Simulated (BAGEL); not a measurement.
**C2H7NSi (SMILES NC1C[SiH2]1): HF/3-21G (density fitting with cc-pvqz-jkfit)**

What is the energy change on altering one bond length of C2H7NSi at HF/3-21G (density fitting with cc-pvqz-jkfit)? 

The results are computed with BAGEL 1.2.2.

2 further runs of the same task are left out: 1 that didn't finish, 1 set aside as unsound or not needed.

## Step 1: Starting point

C2H7NSi: 11 atoms, total charge 0, spin state singlet. As SMILES, `NC1C[SiH2]1`. The shape is that of a PBE0-D4/def2-TZVP optimisation. This is one conformer, not always the lowest.

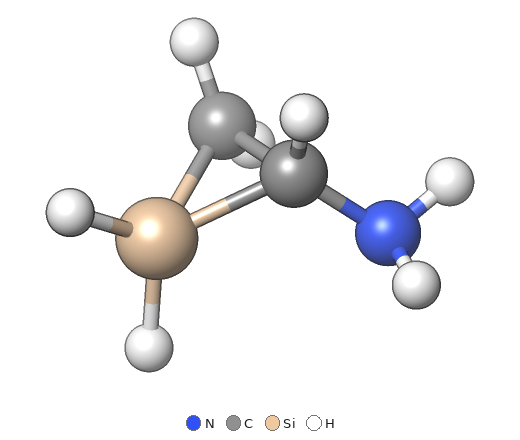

Viewed from a chosen angle; nitrogen blue, carbon grey, silicon light orange, hydrogen white.

## Step 2: A single-point energy at HF/3-21G (density fitting with cc-pvqz-jkfit)

Contents of input.json:

```json
{ "bagel": [

{
  "title": "molecule",
  "basis": "3-21g",
  "df_basis": "cc-pvqz-jkfit",
  "angstrom": "true",
  "geometry": [
    { "atom": "N", "xyz": [      -1.337200,       0.826100,      -0.314200 ] },
    { "atom": "C", "xyz": [       0.048100,       0.587400,      -0.015100 ] },
    { "atom": "C", "xyz": [       0.296100,      -0.519700,       1.025200 ] },
    { "atom": "Si", "xyz": [       0.845000,      -0.955900,      -0.685100 ] },
    { "atom": "H", "xyz": [      -1.450400,       1.288300,      -1.206000 ] },
    { "atom": "H", "xyz": [      -1.774000,       1.401500,       0.397500 ] },
    { "atom": "H", "xyz": [       0.701400,       1.454200,       0.118600 ] },
    { "atom": "H", "xyz": [       1.025100,      -0.311700,       1.801300 ] },
    { "atom": "H", "xyz": [      -0.607900,      -0.997000,       1.390600 ] },
    { "atom": "H", "xyz": [       2.288700,      -0.939900,      -1.005500 ] },
    { "atom": "H", "xyz": [       0.030300,      -1.890100,      -1.486800 ] }
  ]
},

{ "title": "hf", "charge": 0 },

{ "title": "print", "file": "orbitals.molden", "orbitals": "true" }

]}
```

Command:

```console
BAGEL_NUM_THREADS=1 BAGEL input.json > input.out
```

Log:

```text
* using 1 threads per process

  ===============================================================
  ===============================================================

  *** Geometry ***

  { "atom" : "N", "xyz" : [     -2.526942,      1.561103,     -0.593752 ] },
  { "atom" : "C", "xyz" : [      0.090896,      1.110025,     -0.028535 ] },
  { "atom" : "C", "xyz" : [      0.559548,     -0.982091,      1.937347 ] },
  { "atom" : "Si", "xyz" : [      1.596819,     -1.806389,     -1.294651 ] },
  { "atom" : "H", "xyz" : [     -2.740859,      2.434534,     -2.279010 ] },
  { "atom" : "H", "xyz" : [     -3.352374,      2.648451,      0.751166 ] },
  { "atom" : "H", "xyz" : [      1.325454,      2.748040,      0.224122 ] },
  { "atom" : "H", "xyz" : [      1.937158,     -0.589028,      3.403964 ] },
  { "atom" : "H", "xyz" : [     -1.148765,     -1.884057,      2.627853 ] },
  { "atom" : "H", "xyz" : [      4.325016,     -1.776154,     -1.900120 ] },
  { "atom" : "H", "xyz" : [      0.057259,     -3.571771,     -2.809645 ] },

  Number of auxiliary basis functions:      823

  Since a DF basis is specified, we compute 2- and 3-index integrals:
    o Being stored without compression. Storage requirement is 0.019 GB

  Number of basis functions:       54
  Number of electrons      :       40

    * METHOD: MOLECULE                             1.14

  *** RHF ***

  === Nuclear Repulsion ===
   165.7879334065

      * DIIS with orbital gradients will be used.

  === RHF iteration (3-21g) ===
      0       -420.73725600          0.02069410           0.10
      1       -420.82409025          0.00861751           0.10
      2       -420.84201600          0.00171357           0.10
      3       -420.84289283          0.00018234           0.12
      4       -420.84291314          0.00008071           0.09
      5       -420.84291715          0.00001896           0.09
      6       -420.84291749          0.00000477           0.09
      7       -420.84291752          0.00000082           0.09
      8       -420.84291752          0.00000028           0.10
      9       -420.84291752          0.00000010           0.09
     10       -420.84291752          0.00000004           0.10
     11       -420.84291752          0.00000001           0.09
     12       -420.84291752          0.00000000           0.09
    * SCF iteration converged.

    * Permanent dipole moment:
           (   -0.177061,    -0.530395,     0.025127) a.u.

    * METHOD: HF                                   1.49

    * METHOD: PRINT                                0.02

  ===============================================================
```

It took 3.3 s on 1 thread of AMD EPYC 7R43 (Zen 3), shared host; peak memory 0.12 GiB.

## Step 3: The distorted shape, same level

Contents of input.json:

```json
{ "bagel" : [

{
  "title" : "molecule",
  "basis" : "3-21g",
  "df_basis" : "cc-pvqz-jkfit",
  "angstrom" : true,
  "geometry" : [
    { "atom" : "N", "xyz" : [   -1.533181,    0.566071,   -0.354308 ] },
    { "atom" : "C", "xyz" : [   -0.147881,    0.327371,   -0.055208 ] },
    { "atom" : "C", "xyz" : [    0.100119,   -0.779729,    0.985092 ] },
    { "atom" : "Si", "xyz" : [    0.649019,   -1.215929,   -0.725208 ] },
    { "atom" : "H", "xyz" : [   -1.646381,    1.028271,   -1.246108 ] },
    { "atom" : "H", "xyz" : [   -1.969981,    1.141471,    0.357392 ] },
    { "atom" : "H", "xyz" : [    0.701400,    1.454200,    0.118600 ] },
    { "atom" : "H", "xyz" : [    0.829119,   -0.571729,    1.761192 ] },
    { "atom" : "H", "xyz" : [   -0.803881,   -1.257029,    1.350492 ] },
    { "atom" : "H", "xyz" : [    2.092719,   -1.199929,   -1.045608 ] },
    { "atom" : "H", "xyz" : [   -0.165681,   -2.150129,   -1.526908 ] }
  ]
},
{ "title" : "hf", "charge" : 0 },
{ "title" : "print", "file" : "orbitals.molden", "orbitals" : true }

]}
```

Command:

```console
BAGEL_NUM_THREADS=1 BAGEL input.json > input.out
```

Log:

```text
* using 1 threads per process

  ===============================================================
  ===============================================================

  *** Geometry ***

  { "atom" : "N", "xyz" : [     -2.897292,      1.069719,     -0.669545 ] },
  { "atom" : "C", "xyz" : [     -0.279455,      0.618642,     -0.104328 ] },
  { "atom" : "C", "xyz" : [      0.189197,     -1.473474,      1.861554 ] },
  { "atom" : "Si", "xyz" : [      1.226468,     -2.297773,     -1.370445 ] },
  { "atom" : "H", "xyz" : [     -3.111209,      1.943151,     -2.354803 ] },
  { "atom" : "H", "xyz" : [     -3.722725,      2.157068,      0.675373 ] },
  { "atom" : "H", "xyz" : [      1.325454,      2.748040,      0.224122 ] },
  { "atom" : "H", "xyz" : [      1.566808,     -1.080411,      3.328171 ] },
  { "atom" : "H", "xyz" : [     -1.519115,     -2.375441,      2.552060 ] },
  { "atom" : "H", "xyz" : [      3.954666,     -2.267537,     -1.975913 ] },
  { "atom" : "H", "xyz" : [     -0.313092,     -4.063155,     -2.885438 ] },

  Number of auxiliary basis functions:      823

  Since a DF basis is specified, we compute 2- and 3-index integrals:
    o Being stored without compression. Storage requirement is 0.019 GB

  Number of basis functions:       54
  Number of electrons      :       40

    * METHOD: MOLECULE                             0.89

  *** RHF ***

  === Nuclear Repulsion ===
   164.4330562537

      * DIIS with orbital gradients will be used.

  === RHF iteration (3-21g) ===
      0       -420.69937901          0.02038446           0.11
      1       -420.78341464          0.00873493           0.10
      2       -420.80169354          0.00184280           0.10
      3       -420.80274274          0.00025820           0.10
      4       -420.80277566          0.00011729           0.10
      5       -420.80278316          0.00002117           0.14
      6       -420.80278354          0.00000604           0.10
      7       -420.80278357          0.00000264           0.09
      8       -420.80278357          0.00000063           0.10
      9       -420.80278357          0.00000022           0.10
     10       -420.80278357          0.00000009           0.10
     11       -420.80278357          0.00000003           0.10
     12       -420.80278357          0.00000001           0.09
    * SCF iteration converged.

    * Permanent dipole moment:
           (   -0.052054,    -0.340063,     0.052735) a.u.

    * METHOD: HF                                   1.64

    * METHOD: PRINT                                0.02

  ===============================================================
```

Wall time 3.3 s (1 thread of AMD EPYC 7R43 (Zen 3), shared host); peak memory 0.11 GiB.

## Step 4: What came out

At HF/3-21G (density fitting with cc-pvqz-jkfit):

| quantity | value |
| --- | --- |
| first shape: total energy | -420.84292 Eh |
| first shape: dipole moment | 1.42 D |
| first shape: HOMO energy | -8.94 eV |
| first shape: LUMO energy | 4.25 eV |
| first shape: HOMO–LUMO gap | 13.19 eV |
| distorted shape: total energy | -420.80278 Eh |
| distorted shape: dipole moment | 0.88 D |
| distorted shape: HOMO energy | -8.83 eV |
| distorted shape: LUMO energy | 4.06 eV |
| distorted shape: HOMO–LUMO gap | 12.89 eV |
| energy change with the C2–H7 bond stretched from 1.094 to 1.422 Å | 1.092 eV |

In words: With the C2–H7 bond stretched from 1.094 to 1.422 Å the energy rises by 1.09 eV (105 kJ/mol). The first shape isn't relaxed at this level, so the change isn't measured from a minimum.
